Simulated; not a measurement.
# Neighbours in BiSb, shell by shell

BiSb in the hexagonal space group P6₃mc, with a = 5.363 Å and c = 6.869 Å. The picture shows the structure after relaxing cell and atoms with PBE.

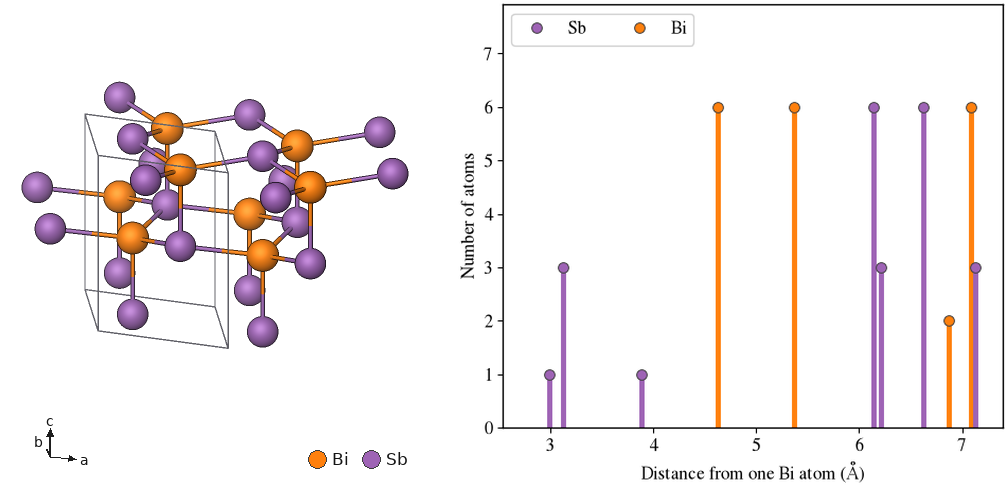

Counting outward from one Bi, the atoms come in shells: 1 Sb at 2.99 Å, 3 Sb at 3.13 Å, 1 Sb at 3.88 Å and 6 Bi at 4.62 Å. These are the distances at which a pair distribution function of the crystal peaks. The nearest other Bi atoms lie 4.62 Å away, 1.55 times as far as the first shell.

```
distance (Å)  element  atoms
       2.988       Sb      1
       3.128       Sb      3
       3.881       Sb      1
       4.624       Bi      6
       5.363       Bi      6
       6.139       Sb      6
       6.209       Sb      3
       6.620       Sb      6
       6.869       Bi      2
       7.081       Bi      6
       7.129       Sb      3
```

This arrangement was built for the calculation; it isn't taken from a measured crystal.

Cost of the run (cell relaxation, PBE, BiSb, 4 atoms, k-mesh 9×9×6, cutoff 420 eV): 35 s of wall time on 2 threads of Arm Neoverse V1, shared host.
